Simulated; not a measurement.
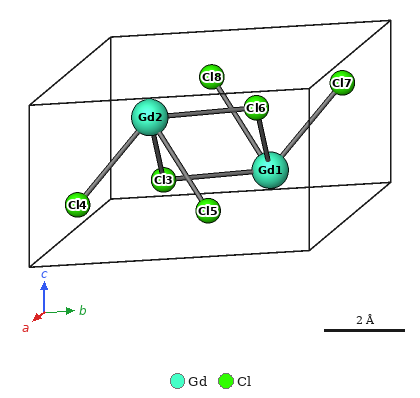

*The structure (ball-and-stick view of the cell of the calculation, seen slightly off an axis; atoms are numbered from 1 in the order of the input). An atom can appear more than once, as a periodic image.*

**Single-point calculation, with input and output: GdCl$_{3}$**

- system: GdCl$_{3}$ (P6₃/m, 8 atoms in the cell)
- method: DFT PBEsol+U, scalar-relativistic, plane waves, PAW, Ueff = 6 eV on Gd f, spin-polarised

The structure was built on a prototype by a generator; it need not be a known phase. Figures and captions count atoms from 1; the log counts them from 0 in places.

**What the program printed**
```
Gd: projections on atomic orbitals take those of the free atom [Kr 4d10] 4f7 5s2 5p6 5d1 6s2, of charge +0.00 (hamiltonian.pseudopotentials.projection_atoms); the dataset's partial waves leave at most 2.5e-4 of an orbital's norm unspanned inside its sphere
Cl: projections on atomic orbitals take those of the free atom [Ne] 3s2 3p5, of charge +0.00 (hamiltonian.pseudopotentials.projection_atoms); the dataset's partial waves leave at most 2.1e-7 of an orbital's norm unspanned inside its sphere
Engine: dft, aarch64-unknown-linux-gnu
Pseudopotentials: kind: paw
Pseudopotential: Gd, paw, valence charge 18, recommended cutoff 420 eV (normal), Gd.paw
Pseudopotential: Cl, paw, valence charge 7, recommended cutoff 420 eV (normal), Cl.paw
Functional definition: PBEsol
  exchange = pbesol_x
  correlation = pbesol_c
Crystal: 8 atoms, lattice volume = 194.659 Å³
Basis set: ecut = 420 eV, 3807 PW (Γ), exchange–correlation on 100×100×60 points (8 copies of the dense FFT grid, shifted against one another)
Bands: 56, of which v1, the nominal top of the filled ones, is band 39 counted from 1 (38 counted from 0)
Symmetry: 12 space group operations
Space group: P63/m (ITA 176), of the structure as read, at distance tolerance 5.8e-5 Å
Magnetic group: BNS 176.143 (UNI 1373), of the structure as read, at distance tolerance 5.8e-5 Å
k-points: 9 of 36
Non-local potential: Gd, projectors of the file, l = 0: 3, l = 1: 2, l = 2: 2, l = 3: 3
Non-local potential: Cl, projectors of the file, l = 0: 2, l = 1: 2, l = 2: 2
PAW form: soft (Blöchl's): semilocal exchange-correlation on the pseudo side does not see the compensation charge
PAW frozen core: Gd, regenerated for the run's functional, and the local potential with it (the file was generated under x = pbe(κ = 0.804, μ = 0.2195149727645171), c = pbe(β = 0.06672455060314922))
PAW frozen core: Cl, regenerated for the run's functional, and the local potential with it (the file was generated under x = pbe(κ = 0.804, μ = 0.2195149727645171), c = pbe(β = 0.06672455060314922))
PAW one-centre angular grid: Gd, 590 points (default); XC on 64 Gauss nodes
PAW one-centre angular grid: Cl, 110 points (default); XC on 64 Gauss nodes
Initial density: superposition of atomic densities (chi_scale 0.1, normalization cell, long waves kept (reshape's long-wave potential 0.08 eV rms))
Starting moments: Σ|m| = 14 μB on 2 of 8 sites
Initial wavefunctions: pseudopotential atomic-orbital guess
Functional: x = pbesol(κ = 0.804, μ = 0.12345679012345678), c = pbesol(β = 0.046)
SCF iter   1: F=—  HF=-24851.770287 eV  |F-HF|=—  |Δ(HF+E_count)|=         —  Δρ=4.68e-1 (↑1.78e-1 ↓4.68e-1)  dr2=1.07e3  dr2_m=4.57e1  M=2.196 μB ∫|m|=2.219 μB  β_m=0.30  ethr=3.10e-3  ⟨swp⟩=7.4  Hψ=3798  notcnv=0
preconditioner: auto → Kerker (q_TF=auto, 2.343 Å⁻¹)  [metal: Δε(μ)=0.029 eV  Ē_g=9.681 eV  σ=0.100 eV  W_gap=0.16  n_scr=44 (ndim 8)  ℏωp=21.9 eV  f_vac=0.070  D(μ)=9.61/eV (n_scr^D=76)]
spin=Collinear: Kerker preconditioning applied to the charge; magnetization (m = ρ↑ − ρ↓) channel mixes plain (no charge-response kernel on spin).
SCF iter   2: F=—  HF=-24975.453562 eV  |F-HF|=—  |Δ(HF+E_count)|=    1.24e2  Δρ=5.04e-1 (↑5.04e-1 ↓2.89e-1)  dr2=1.09e3  dr2_m=2.33e1  M=4.012 μB ∫|m|=4.012 μB  β_m=0.30  ethr=3.10e-3  ⟨swp⟩=12.6  Hψ=5586  notcnv=0  defer=144
SCF iter   3: F=—  HF=-24833.864656 eV  |F-HF|=—  |Δ(HF+E_count)|=    1.42e2  Δρ=2.64e-1 (↑1.69e-1 ↓2.64e-1)  dr2=1.55e1  dr2_m=8.29e1  M=14.000 μB ∫|m|=14.337 μB  β_m=1.00  ethr=3.10e-3  ⟨swp⟩=8.8  Hψ=4165  notcnv=0  defer=125
SCF iter   4: F=—  HF=-24813.013400 eV  |F-HF|=—  |Δ(HF+E_count)|=    2.09e1  Δρ=5.22e-2 (↑1.29e-2 ↓5.22e-2)  dr2=5.23e0  dr2_m=1.07e0  M=14.000 μB ∫|m|=14.524 μB  β_m=1.00  ethr=3.10e-3  ⟨swp⟩=6.3  Hψ=3503  notcnv=0  defer=121
SCF iter   5: F=—  HF=-24825.980142 eV  |F-HF|=—  |Δ(HF+E_count)|=    1.30e1  Δρ=1.11e-2 (↑1.11e-2 ↓7.65e-3)  dr2=8.91e-1  dr2_m=2.17e-2  M=14.000 μB ∫|m|=14.142 μB  β_m=0.30  ethr=3.10e-3  ⟨swp⟩=4.7  Hψ=2840  notcnv=0  defer=119
Mixer restart at iter 5: flushing history
spin-set hold released at iteration 5 (site moments contracting): the magnetisation degrees of freedom join the quasi-Newton model from the next iteration; the mixer history was flushed
SCF iter   6: F=—  HF=-24832.311475 eV  |F-HF|=—  |Δ(HF+E_count)|=    6.33e0  Δρ=6.01e-3 (↑3.39e-3 ↓6.01e-3)  dr2=3.03e-1  dr2_m=9.44e-3  M=14.000 μB ∫|m|=14.366 μB  β_m=0.58  ethr=1.14e-3  ⟨swp⟩=4.4  Hψ=2364  notcnv=0  defer=119
SCF iter   7: F=—  HF=-24839.081292 eV  |F-HF|=—  |Δ(HF+E_count)|=    6.77e0  Δρ=8.20e-3 (↑5.54e-3 ↓8.20e-3)  dr2=4.05e-1  dr2_m=4.69e-3  M=14.000 μB ∫|m|=14.359 μB  β_m=0.53  ethr=3.88e-4  ⟨swp⟩=3.1  Hψ=1996  notcnv=0  defer=119
SCF iter   8: F=—  HF=-24838.725534 eV  |F-HF|=—  |Δ(HF+E_count)|=   3.56e-1  Δρ=4.37e-3 (↑1.84e-3 ↓4.37e-3)  dr2=9.71e-2  dr2_m=1.30e-2  M=14.000 μB ∫|m|=14.351 μB  β_m=0.74  ethr=3.88e-4  ⟨swp⟩=4.4  Hψ=2424  notcnv=0  defer=116
SCF iter   9: F=—  HF=-24838.721397 eV  |F-HF|=—  |Δ(HF+E_count)|=   4.14e-3  Δρ=1.65e-3 (↑1.15e-3 ↓1.65e-3)  dr2=5.16e-2  dr2_m=1.74e-3  M=14.000 μB ∫|m|=14.342 μB  β_m=0.87  ethr=1.24e-4  ⟨swp⟩=2.4  Hψ=1358  notcnv=0  defer=113
SCF iter  10: F=—  HF=-24838.722563 eV  |F-HF|=—  |Δ(HF+E_count)|=   1.17e-3  Δρ=6.32e-4 (↑6.32e-4 ↓5.87e-4)  dr2=1.37e-2  dr2_m=2.35e-4  M=14.000 μB ∫|m|=14.336 μB  β_m=0.93  ethr=6.62e-5  ⟨swp⟩=2.4  Hψ=1420  notcnv=0  defer=113
SCF iter  11: F=—  HF=-24838.726071 eV  |F-HF|=—  |Δ(HF+E_count)|=   3.51e-3  Δρ=3.13e-4 (↑1.81e-4 ↓3.13e-4)  dr2=8.49e-4  dr2_m=1.74e-5  M=14.000 μB ∫|m|=14.334 μB  β_m=0.97  ethr=1.76e-5  ⟨swp⟩=2.0  Hψ=1220  notcnv=0  defer=113
SCF iter  12: F=—  HF=-24838.727018 eV  |F-HF|=—  |Δ(HF+E_count)|=   9.47e-4  Δρ=1.81e-4 (↑6.27e-5 ↓1.81e-4)  dr2=1.44e-4  dr2_m=1.12e-5  M=14.000 μB ∫|m|=14.334 μB  β_m=0.98  ethr=1.09e-6  ⟨swp⟩=2.1  Hψ=1230  notcnv=0  defer=113
SCF iter  13: F=—  HF=-24838.727128 eV  |F-HF|=—  |Δ(HF+E_count)|=   1.10e-4  Δρ=4.28e-5 (↑2.71e-5 ↓4.28e-5)  dr2=1.79e-5  dr2_m=6.58e-7  M=14.000 μB ∫|m|=14.334 μB  β_m=0.99  ethr=1.85e-7  ⟨swp⟩=2.0  Hψ=1557  notcnv=0  defer=113
SCF iter  14: F=—  HF=-24838.727052 eV  |F-HF|=—  |Δ(HF+E_count)|=   7.67e-5  Δρ=8.26e-6 (↑8.26e-6 ↓7.48e-6)  dr2=4.52e-7  dr2_m=2.87e-8  M=14.000 μB ∫|m|=14.334 μB  β_m=1.00  ethr=2.30e-8  ⟨swp⟩=2.0  Hψ=1632  notcnv=0  defer=113
SCF iter  15: F=-24838.727053 eV  HF=-24838.727053 eV  |F-HF|=6.46e-8  |Δ(HF+E_count)|=   1.16e-6  Δρ=2.20e-6 (↑1.98e-6 ↓2.20e-6)  dr2=3.37e-8  dr2_m=1.00e-10  M=14.000 μB ∫|m|=14.334 μB  ethr=1.28e-10  ⟨swp⟩=15.3  Hψ=6253  notcnv=0
SCF 1 converged in 15 iterations: F = -24838.727053 eV  dr2 = 3.37e-8
  greatest PAW one-centre occupation: 0.998 electrons in one spin orbital (limit 2), on the Gd atom at site 1 (counted from 0), in its partial waves of l = 0
```

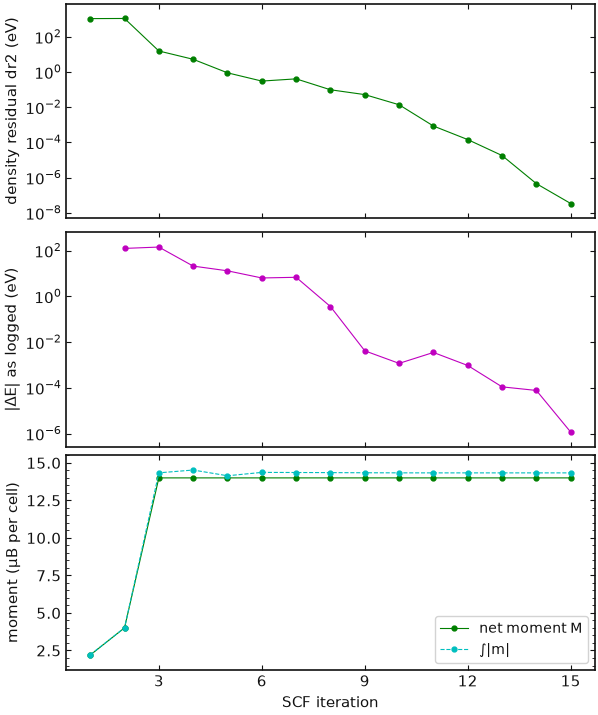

*Convergence of the self-consistent field: density residual dr2, size of the energy change and magnetic moment against the SCF iteration.*

The residual falls almost steadily, with no more than small rises. The net moment goes from 2.2 to 14.0 μB per cell.

```
SCF converged after 15 iterations
Magnetization: 14.0000 μB (46.0000 up, 32.0000 down)
Absolute magnetization: 14.3345 μB (∫|ρ↑−ρ↓|, with the PAW one-centre terms)
Spin contamination: 0.0195 ħ² per cell (⟨S²⟩ above its minimum at these occupations)
Per-site moments (μB) at R_I (Å): [(6.997124383562091, 1.183988585511072), (6.997124383562091, 1.1839885855110717), (-0.024450221771658596, 1.1839885855110721), (-0.02445022177165754, 1.183988585511072), (-0.024450221771657826, 1.1839885855110717), (-0.024450221771659307, 1.183988585511072), (-0.024450221771657347, 1.183988585511072), (-0.024450221771658787, 1.183988585511072)]
Free energy (F): -24838.727053 eV
Harris-Foulkes:  -24838.727053 eV  (|F-HF|=6.46e-8)
Internal energy: -24838.727053 eV  (E = F + TS)
E sigma→0 (E₀):  -24838.727053 eV
Fermi energy:    7.042822 eV
--- Per-component energies (eV) ---
  E_band       = -329.281988
  E_kinetic    = 1767.402729
  E_local      = -6984.547187  (includes V_loc(G=0)·N_el)
  E_nonlocal   = 753.191858
  E_hartree    = 2801.105608
  E_xc         = -1099.998908
  E_vxc        = -1234.163510  (∫ρ·V_xc dr)
  E_hubbard    = 0.211013  (on-site DFT+U / exact-exchange correction)
  E_vhub       = -41.764120  (the Hubbard potential's part of the band-sum identity)
  E_paw        = -16542.010523  (= ΣΔE_a)
  E_vpaw       = -191.612748  (= ΣTr[D̂ρ^β])
  E_aug_tail   = 0.000559  (compensation charges beyond the density's cutoff)
  E_ewald      = -5535.875138
  E_core_change = 1.792934  (= ΣΔE_core)
  E_smearing   = -0.000000  (= −TS)
  E_closure    = 0.000000  (closes the sum)
  Σ components = -24838.727053   (vs F -24838.727053, Δ=0.00e0)
--- Forces (eV/Å), atoms counted from 1 ---
  atom   1  Gd    -0.00000000     0.00000000     0.00000000
  atom   2  Gd     0.00000000     0.00000000     0.00000000
  atom   3  Cl     0.17377428     0.17170768     0.00000000
  atom   4  Cl    -0.23559035     0.06463910     0.00000000
  atom   5  Cl     0.06181608    -0.23634678     0.00000000
  atom   6  Cl    -0.17377428    -0.17170768     0.00000000
  atom   7  Cl     0.23559035    -0.06463910     0.00000000
  atom   8  Cl    -0.06181608     0.23634678     0.00000000
  max |Σ_I F_I| component: 8.33e-17 eV/Å
--- Stress (GPa, compression-positive) ---
       -2.148042       0.000000       0.000000
       -0.000000      -2.148042       0.000000
        0.000000       0.000000      -3.358725
  P = ⅓ Tr σ = -2.5516 GPa (-25.516 kbar)
--- Band table (eV; the first three rows and the last of 18) ---
  k-point 0 ↑: bands = ["-38.8969", "-38.8951", "-16.2586", "-16.2586", "-16.2024", "-16.2024", "-16.1609", "-16.1466", "-9.0411", "-8.0110", "-8.0110", "-7.9832", "-7.9832", "-7.8503", "-1.6312", "-1.6228", "-1.6214", "-1.6214", "-1.6204", "-1.6197", "-1.6197", "-1.6194", "-1.6194", "-1.6181", "-1.6181", "-1.6122", "-1.6014", "-1.5926", "1.4468", "1.9635", "2.3714", "2.3714", "2.7105", "2.9837", "2.9837", "3.3202", "3.3202", "3.4485", "3.4485", "3.5759", "4.1182", "4.1182", "4.5224", "4.8722", "4.9756", "4.9756", "9.0939", "9.3843", "9.3843", "10.1448", "10.1448", "10.3559", "10.3559", "10.6090", "10.9377", "10.9377"]
  k-point 1 ↑: bands = ["-38.8954", "-38.8941", "-16.2377", "-16.2377", "-16.2253", "-16.2165", "-16.1979", "-16.1979", "-8.7664", "-8.0317", "-8.0317", "-8.0134", "-8.0134", "-7.8974", "-1.6289", "-1.6246", "-1.6246", "-1.6234", "-1.6204", "-1.6204", "-1.6203", "-1.6199", "-1.6103", "-1.6103", "-1.6065", "-1.6052", "-1.5992", "-1.5992", "1.5283", "2.1375", "2.1375", "2.2581", "2.2581", "2.3450", "2.9065", "3.3023", "3.3023", "3.3677", "4.1346", "4.1346", "4.2227", "4.3225", "4.3225", "4.3968", "4.7332", "4.7332", "9.4487", "9.5119", "9.5119", "10.2984", "10.2984", "10.4643", "10.8850", "10.8850", "10.9569", "10.9569"]
  k-point 2 ↑: bands = ["-38.8934", "-38.8934", "-16.2863", "-16.2863", "-16.2050", "-16.2050", "-16.2050", "-16.2050", "-8.2227", "-8.2227", "-8.0486", "-8.0486", "-8.0486", "-8.0486", "-1.6255", "-1.6255", "-1.6217", "-1.6217", "-1.6157", "-1.6157", "-1.6157", "-1.6157", "-1.6152", "-1.6152", "-1.5997", "-1.5997", "-1.5997", "-1.5997", "1.9273", "1.9273", "1.9273", "1.9273", "2.1073", "2.1073", "3.1639", "3.1639", "3.7275", "3.7275", "3.7275", "3.7275", "4.0371", "4.0371", "4.5723", "4.5723", "4.5723", "4.5723", "10.0594", "10.0594", "10.3921", "10.3921", "10.3921", "10.3921", "10.9629", "10.9629", "10.9629", "10.9629"]
  k-point 8 ↓: bands = ["-35.8122", "-35.8122", "-14.1449", "-14.1449", "-13.9848", "-13.9848", "-13.9635", "-13.9635", "-8.1174", "-8.1174", "-8.0640", "-8.0640", "-8.0566", "-8.0566", "1.5270", "1.5270", "2.0745", "2.0745", "2.2944", "2.2944", "3.3593", "3.3593", "3.5747", "3.5747", "3.7035", "3.7035", "4.1347", "4.1347", "4.7093", "4.7093", "4.7577", "4.7577", "9.5832", "9.5832", "9.6093", "9.6093", "9.6130", "9.6130", "9.6388", "9.6388", "9.6391", "9.6391", "9.6562", "9.6562", "9.6819", "9.6819", "10.9175", "10.9175", "11.0853", "11.0853", "11.2889", "11.2889", "11.6431", "11.6431", "12.0941", "12.0941"]
Occupation matrices written to [file]
--- Löwdin populations: 8 sites ---
  site symbol       q [e]    m [muB]
     0     Gd     17.1320     7.0715
     1     Gd     17.1320     7.0715
     2     Cl      7.2535    -0.0263
     3     Cl      7.2535    -0.0263
     4     Cl      7.2535    -0.0263
     5     Cl      7.2535    -0.0263
     6     Cl      7.2535    -0.0263
     7     Cl      7.2535    -0.0263
  spilling = 0.002756 (of n_electrons = 78.000000)
--- Occupation matrices: 2 shells (run DFT+U table (all-electron-ortho-atomic); ε = 2.98e-4) ---
  Gd0 f_4F: site group C3h (-6)
  Gd0 f_4F up     Tr n = 6.9978  λ = 1.000 1.000 1.000 1.000 1.000 1.000 1.000  [7× z3 0.14 A'(0.29)]
  Gd0 f_4F dn     Tr n = 0.0332  λ = 0.002 0.002 0.005 0.005 0.006 0.006 0.006  [2× z3 0.50 A'(0.50) | 2× z(x2-y2) 0.50 E''(1.00) | 3× xz2 0.33 E'(0.67)]
  Gd1 f_4F: site group C3h (-6)
  Gd1 f_4F up     Tr n = 6.9978  λ = 1.000 1.000 1.000 1.000 1.000 1.000 1.000  [7× z3 0.14 A'(0.29)]
  Gd1 f_4F dn     Tr n = 0.0332  λ = 0.002 0.002 0.005 0.005 0.006 0.006 0.006  [2× z3 0.50 A'(0.50) | 2× z(x2-y2) 0.50 E''(1.00) | 3× xz2 0.33 E'(0.67)]
  Tr n, λ and their labels are of the run-group-symmetrised matrices; stabiliser: 12 of 24 elements of G0×{1,Θ} (closed), max defect 2.0e-15 at τ = 6.3e-5
```

**File populations.tsv**
```
# site	symbol	l	j	q_up	q_dn
# orbitals = lowdin
# n_electrons = 78.000000
# spilling = 0.002756
# projection_atom_Gd: [Kr 4d10] 4f7 5s2 5p6 5d1 6s2
# projection_atom_Cl: [Ne] 3s2 3p5
0	Gd	0_5S	-	0.994624	0.996091
0	Gd	0_6S	-	0.224576	0.211737
0	Gd	1_5P	-	2.997308	2.996644
0	Gd	2_5D	-	0.887147	0.785846
0	Gd	3_4F	-	6.998105	0.039956
1	Gd	0_5S	-	0.994624	0.996091
1	Gd	0_6S	-	0.224576	0.211737
1	Gd	1_5P	-	2.997308	2.996644
1	Gd	2_5D	-	0.887147	0.785846
1	Gd	3_4F	-	6.998105	0.039956
2	Cl	0_3S	-	0.929264	0.929257
2	Cl	1_3P	-	2.684322	2.710652
3	Cl	0_3S	-	0.929264	0.929257
3	Cl	1_3P	-	2.684322	2.710652
4	Cl	0_3S	-	0.929264	0.929257
4	Cl	1_3P	-	2.684322	2.710652
5	Cl	0_3S	-	0.929264	0.929257
5	Cl	1_3P	-	2.684322	2.710652
6	Cl	0_3S	-	0.929264	0.929257
6	Cl	1_3P	-	2.684322	2.710652
7	Cl	0_3S	-	0.929264	0.929257
7	Cl	1_3P	-	2.684322	2.710652
```

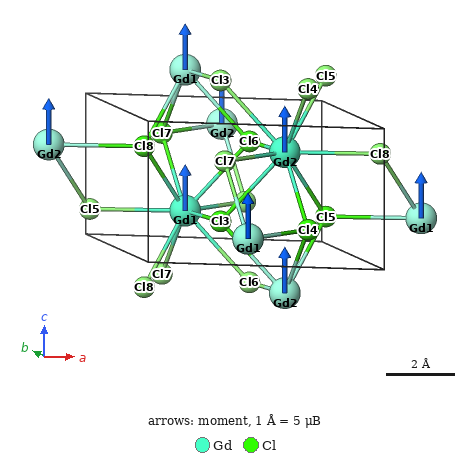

*Magnetic moments of the sites as blue arrows (ball-and-stick view of the cell of the calculation, seen slightly off an axis; neighbours outside the cell are drawn fainter; atoms are numbered from 1 in the order of the input); small moments hardly show. The run is collinear, so the axis drawn is arbitrary.*

Site moments: Gd1, Gd2 (7.00 μB). They are counted near the atoms and needn't add up to the moment of the cell.

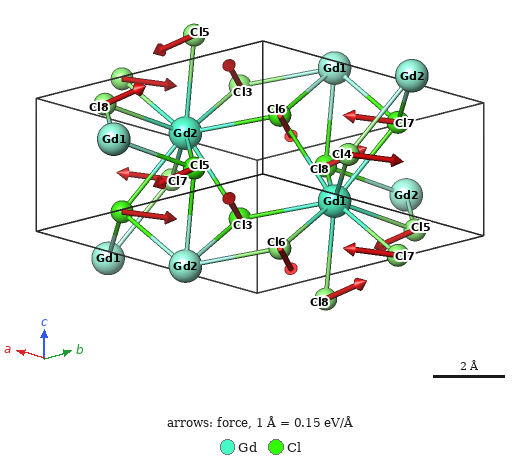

*Forces on the atoms as red arrows (ball-and-stick view of the cell of the calculation, seen at an oblique angle; neighbours outside the cell are drawn fainter; atoms are numbered from 1 in the order of the input).*

The largest act on all 6 Cl atoms (0.24 eV/Å). The geometry is not a stationary point of this energy.

The run was set up as follows.

**Input**
```yaml
crystal:
  lattice:
    - [7.28846559, 0.0, 0.0]
    - [-3.64423279, 6.31199635, 0.0]
    - [0.0, 0.0, 4.23128575]
  atoms:
    - { symbol: Gd, position: [0.3333333333, 0.6666666667, 0.25], spin: 7.0 }
    - { symbol: Gd, position: [0.6666666667, 0.3333333333, 0.75], spin: 7.0 }
    - { symbol: Cl, position: [0.3858, 0.3009, 0.25] }
    - { symbol: Cl, position: [0.6991, 0.0849, 0.25] }
    - { symbol: Cl, position: [0.9151, 0.6142, 0.25] }
    - { symbol: Cl, position: [0.6142, 0.6991, 0.75] }
    - { symbol: Cl, position: [0.3009, 0.9151, 0.75] }
    - { symbol: Cl, position: [0.0849, 0.3858, 0.75] }
basis:
  ecutwfc: 420
kpoints:
  mp_grid: { grid: [3, 3, 4] }
hamiltonian:
  xc: pbesol
  hubbard: { sites: [{ species: Gd, l: f, u_eff: 6.0 }] }
scf:
  occupations: { method: gaussian, width: 0.1 }
  lower_state_search: "off"
output:
  forces: true
  stress: true
  eigenvalues: true
  populations: true
  hubbard: { sites: [{ species: Gd, l: f }] }
magnetization:
  spin_polarized: true
```

Launched with:
```bash
dft run input.yaml --threads 8 --pin off --max-ram 14336MiB --backend cpu --events-out ev --progress --plain --runs-dir out
```

**Summary**

```json
{"quantity": "outcome", "value": "converged"}
{"quantity": "space group (tolerance 0.01 Å)", "value": "P6₃/m (176)"}
{"quantity": "electrons treated", "value": "78"}
{"quantity": "free energy", "value": "−24838.7271 eV"}
{"quantity": "Fermi energy", "value": "7.043 eV"}
{"quantity": "gap on the k-point mesh", "value": "4.10 eV"}
{"quantity": "net moment of the cell", "value": "14.00 μB"}
{"quantity": "integrated absolute moment", "value": "14.33 μB"}
{"quantity": "pressure", "value": "−2.55 GPa"}
{"quantity": "largest force (length of the vector)", "value": "0.244 eV/Å"}
{"quantity": "hardware", "value": "8 threads of Arm Neoverse V2, 24 GiB of memory available, shared host"}
{"quantity": "wall time", "value": "5.5 s (CPU time 33 s)"}
{"quantity": "peak memory", "value": "0.95 GiB"}
```

The electronic state found may not be the lowest one. DFT+U on an f shell has many self-consistent states, and spin–orbit coupling is left out here.
